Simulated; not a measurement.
# C₂H₃OSi (charge +1): what the fields show

Input file:

```
crystal:
  periodic: [false, false, false]
  atoms:
    - { symbol: C, position_ang: [-0.65258, 1.00652, -0.3664] }
    - { symbol: Si, position_ang: [0.65361, 0.26718, 0.55528] }
    - { symbol: C, position_ang: [0.34493, -1.53002, 0.04798] }
    - { symbol: O, position_ang: [0.04338, -2.53518, -0.34089] }
    - { symbol: H, position_ang: [-0.84318, 2.07191, -0.36128] }
    - { symbol: H, position_ang: [-1.33082, 0.43091, -0.9867] }
    - { symbol: H, position_ang: [1.78465, 0.28868, 1.45201] }
total_charge: 1
basis:
  gaussian: { orbitals: def2-SVP }
hamiltonian:
  xc: pbe
  dispersion: d4
relax:
  f_tol: 0.02
  max_steps: 50
output:
  orbitals: {}
```

Command:

```sh
dft run input.yaml --threads 1 --pin off --max-ram 2048MiB --backend cpu --events-out ev --progress --plain --runs-dir out
```

The fields are those of the relaxed geometry.

Method: RKS PBE-D4/def2-SVP.

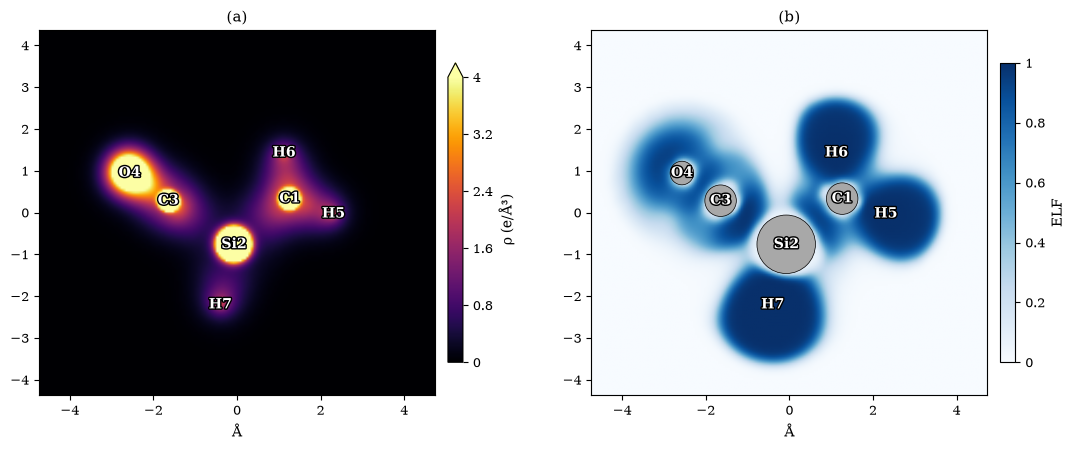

Figure 1. (a) electron density; (b) ELF on the molecular plane. Grey discs cover the atomic cores in the ELF map.

Interpret the plot.

The section cuts through C, Si, O and H sites.
C–O (1.14 Å): ρ is about 4 e/Å³ halfway; the ELF peaks at about 0.90 between the atoms (a multiple bond).
C–Si (1.73 Å): ρ is about 1.1 e/Å³ halfway; the ELF peaks at about 0.90 between the atoms: localised, covalent bonding.
C–H (1.10 Å): ρ is about 1.9 e/Å³ halfway; the ELF climbs to about 1 towards the hydrogen, as it does in any bond to H (a covalent bond by its length).
C–Si (1.88 Å): ρ at the midpoint is about 0.8 e/Å³; the ELF peaks at about 1 between the atoms, as expected for a shared electron pair.
Si–H (1.48 Å): the density is about 0.8 e/Å³ at the midpoint; the ELF climbs to about 1 towards the hydrogen.
The ELF also peaks beside O4, away from the bonds: lone-pair regions.

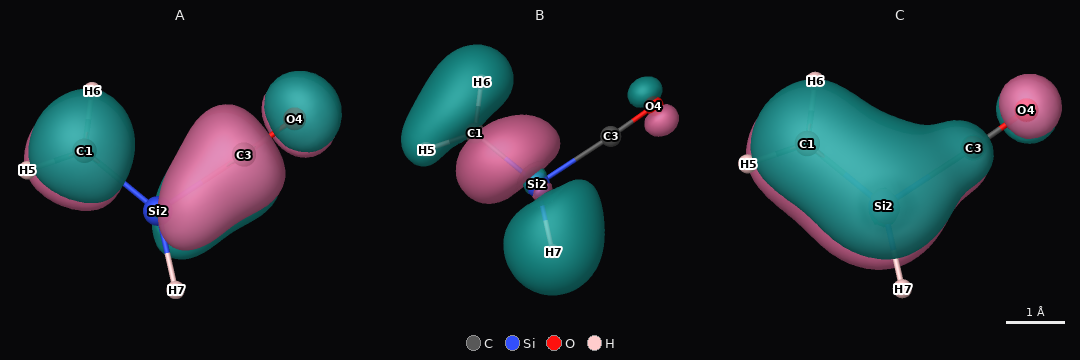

Figure 2. Three frontier orbitals at ±0.1 Å⁻³ᐟ² (teal and pink are the two phases), in no order.

Which picture is the HOMO−1, the HOMO and the LUMO?

B is the HOMO−1 (−15.34 eV). By Hirshfeld shares it lies mainly on C1 (about 35 %), Si2 (about 30 %), H7 (about 20 %) and H6 (about 10 %); it is symmetric in the molecular plane (an in-plane orbital: σ, lone-pair or in-plane π type). C is the HOMO (−12.19 eV). By Hirshfeld shares it lies mainly on Si2 (about 40 %), C1 (about 40 %) and C3 (about 10 %); it changes sign across the molecular plane (π type); π-bonding across C1–Si2. A is the LUMO (−9.79 eV). It lies mainly on C3 (about 30 %), C1 (about 25 %), O4 (about 20 %) and Si2 (about 15 %); it changes sign across the molecular plane (π type); π-bonding across Si2–C3; π-antibonding (a node) across C1–Si2 and C3–O4.

What is the HOMO–LUMO gap?

2.40 eV between the orbital energies.

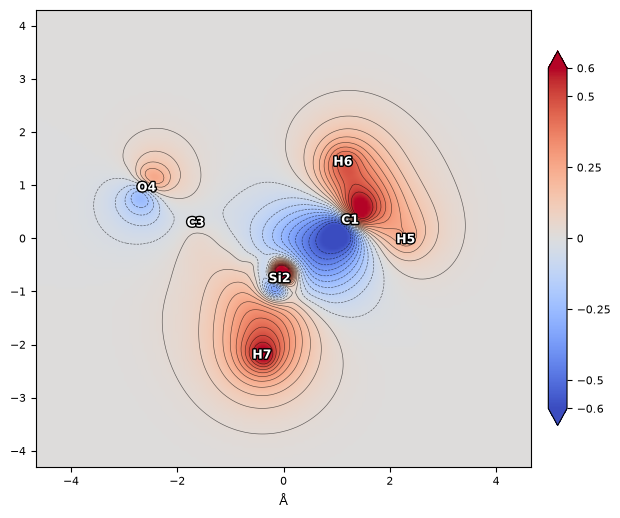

Figure 3. The HOMO−1 on the molecular plane (values in Å⁻³ᐟ²; the overall sign is arbitrary).

What is the character of this orbital?

Its weight (Hirshfeld) is mainly on C1 (about 35 %), Si2 (about 30 %), H7 (about 20 %) and H6 (about 10 %); it is symmetric in the molecular plane (an in-plane orbital: σ, lone-pair or in-plane π type). Its energy is −15.34 eV.

Cost: the PBE-D4/def2-SVP relaxation behind this (7 atoms in its input) took 27 s on one thread (processor not recorded). The program was a development build.
